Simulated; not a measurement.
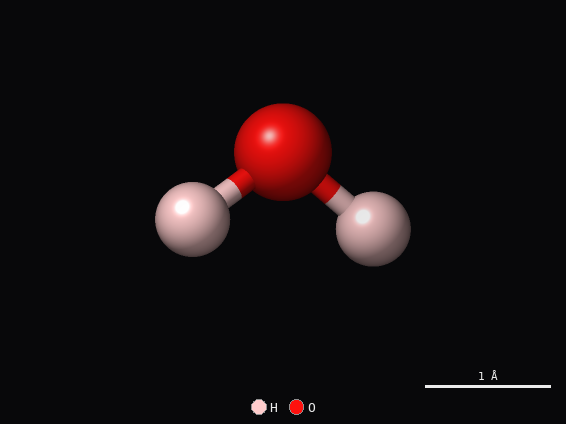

Rendered structure (ball-and-stick style). Every bond is drawn as one stick, whatever its order.

The geometry was computed by an optimisation with PBE0-D4/def2-TZVP.

Identify the structure.

The molecule is H2O. The point group is C2v. Coordination: 1 O bent.

Cost: the PBE0-D4/def2-TZVP relaxation behind this (3 atoms in its input) took 0.5 s of wall time on 8 threads of Arm Neoverse V2. The host was shared, and the program was a development build.
